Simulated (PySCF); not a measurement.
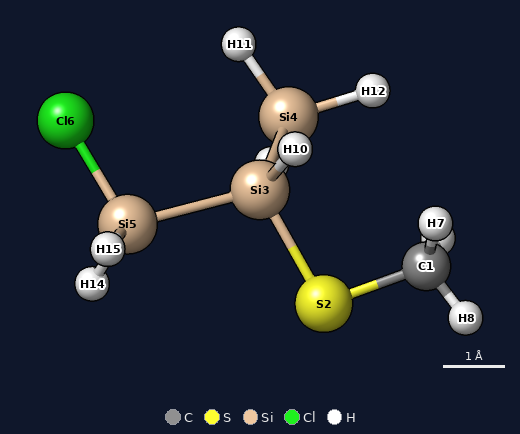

**Figure 1.** The structure (ball-and-stick view, seen at a tilt; atoms are numbered from 1 in the order of the input). Bond lengths as drawn: Cl–Si 2.03 Å, C–H 1.08 to 1.09 Å, C–S 1.81 Å, H–Si 1.46 to 1.48 Å, Si–Si 2.32 to 2.34 Å and S–Si 2.17 Å.

CH₉ClSSi₃: excited-state calculation

The run: excited-state calculation of CH₉ClSSi₃. Method and program: TDA KT3/6-31G*, vertical, gas phase, core orbitals frozen in the response (PySCF 2.14.0).

The geometry comes from this level: GFN2-xTB. It belongs to a series of runs on one base structure; here: KT3/6-31G*; 6 states, TDA; conv 1e-06.

The input:
```
{"job": {"kind": "uv", "xc": "KT3", "basis": "6-31G*", "nstates": 6, "ntriplets": 5, "tda": true, "scf": {"conv": 1e-06}}, "charge": 0, "multiplicity": 1}
C      2.665462     0.152739     0.390955
S      1.567238    -1.062422    -0.391029
Si    -0.346019    -0.306130     0.302075
Si    -0.714943     1.878049    -0.449297
Si    -1.862865    -1.956709    -0.280305
Cl    -3.675938    -1.115320     0.097544
H      2.457768     0.198756     1.455683
H      3.682256    -0.187967     0.226076
H      2.520644     1.126204    -0.068136
H     -0.144650    -0.309342     1.767839
H     -2.060469     2.294581    -0.059680
H      0.225217     2.862751     0.102350
H     -0.601225     1.965293    -1.908110
H     -1.880091    -2.329701    -1.694457
H     -1.836800    -3.202792     0.486579
```

The first line tells a small driver script what to run in PySCF; the rest is the geometry in Å.

Run as:
```bash
OMP_NUM_THREADS=1 python <driver script> task.json out
```

The program's output:
```
final grid: 118832 points
cycle   1  E = -1783.8244861364  dE =  1.793e-01  |g| = 3.973e-01  |ddm| = 3.557e+00
cycle   2  E = -1783.7657469261  dE =  5.874e-02  |g| = 5.834e-01  |ddm| = 1.547e+00
cycle   3  E = -1783.8759752640  dE = -1.102e-01  |g| = 8.160e-02  |ddm| = 1.062e+00
cycle   4  E = -1783.8784679999  dE = -2.493e-03  |g| = 2.106e-02  |ddm| = 1.976e-01
cycle   5  E = -1783.8786276795  dE = -1.597e-04  |g| = 5.603e-03  |ddm| = 4.391e-02
cycle   6  E = -1783.8786390982  dE = -1.142e-05  |g| = 1.399e-03  |ddm| = 1.115e-02
cycle   7  E = -1783.8786397248  dE = -6.265e-07  |g| = 3.765e-04  |ddm| = 2.659e-03
converged SCF energy = -1783.8786397248

Static polarisability (au): isotropic 112.553, principal 82.553 119.080 136.026

Singlet excitations
state   eV       nm        f      main configurations
  1   3.9165    316.6   0.00175   H->L 0.99
  2   4.6410    267.1   0.01463   H->L+1 0.96
  3   4.8863    253.7   0.00699   H->L+2 0.97
  4   5.5066    225.2   0.01409   H->L+3 0.92
  5   5.5922    221.7   0.02621   H-1->L 0.90
  6   5.6827    218.2   0.00422   H->L+4 0.61, H-2->L 0.35

Triplet excitations (Tamm-Dancoff, eV): 3.7367 4.3399 4.6431 5.0959 5.3111
```

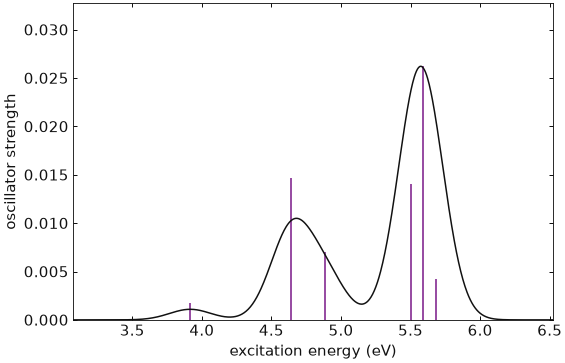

**Figure 2.** Computed excitations as sticks (degenerate states added up, dark ones marked on the axis), with a Gaussian envelope of 0.35 eV full width at half maximum, scaled to the tallest. Of the 6 states the lowest lies at 3.92 eV (f = 0.002); the strongest line is at 5.59 eV, or 222 nm (f = 0.026).

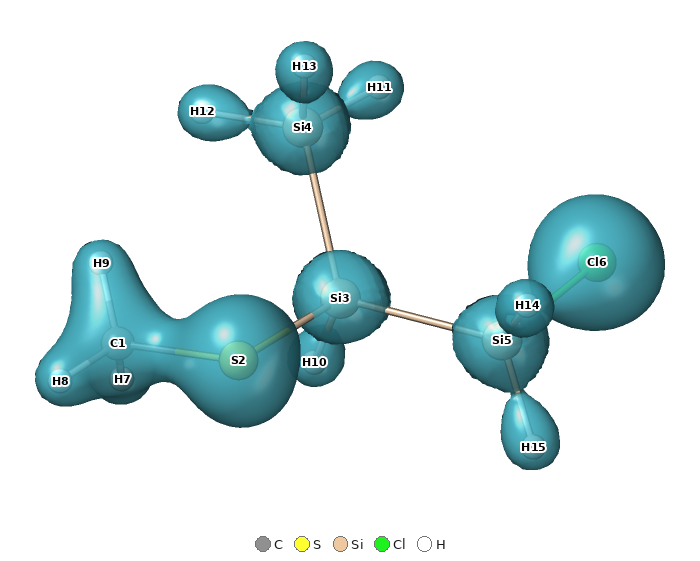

**Figure 3.** Isosurface of the total electron density at 0.8 e/Å³ (cyan), seen at an oblique angle. At this value the surface falls into eight separate pieces. It is pinched off along the Si–Cl (2.03 Å), Si–S (2.17 Å) and Si–Si (2.32 Å) contacts. On the grid the lowest density along these lines, outside the cores, is 1.2 e/Å³ (C–S, 1.81 Å), 0.66 e/Å³ (Si–Cl, 2.03 Å), 0.63 e/Å³ (Si–S, 2.17 Å) and 0.65 e/Å³ (Si–Si, 2.32 Å).

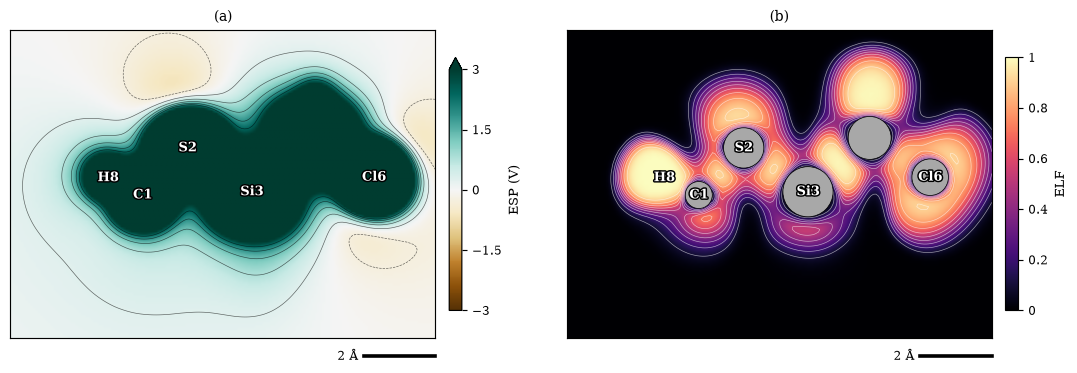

**Figure 4.** (a) molecular electrostatic potential; (b) electron localisation function on the plane of atoms C1, S2 and Si3. Grey discs, where drawn, cover atomic cores. The section cuts through C, S, Si, Cl and H sites. C–S (1.81 Å): the ELF peaks at about 0.90 between the atoms (localised, shared-pair bonding). Si–S (2.17 Å): the ELF peaks at about 0.90 between the atoms (a covalent bond).

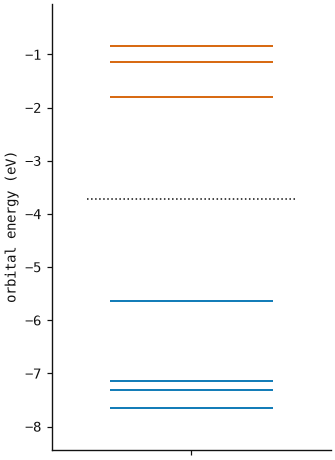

**Figure 5.** Orbital energies near the frontier; the dotted line parts filled from empty levels, and levels within 0.02 eV of each other stand side by side. Highest filled −5.63 eV, lowest empty −1.80 eV, 3.83 eV apart.

Key numbers:

| quantity | value |
| --- | --- |
| outcome | converged |
| total energy | −1783.878640 hartree |
| HOMO | −5.63 eV |
| LUMO | −1.80 eV |
| dipole moment | 1.94 D |
| mean polarisability | 112.55 a.u. |
| lowest singlet excitation | 3.92 eV |
| hardware | 1 CPU thread, shared host |
| wall time | 23 s |
| peak memory | 0.49 GiB |

Notes:

Settings chosen away from the usual ones: KT3/6-31G*; 6 states, TDA; conv 1e-06.

Hardware: one thread of Intel Xeon Platinum 8488C. The machine was shared with other jobs.
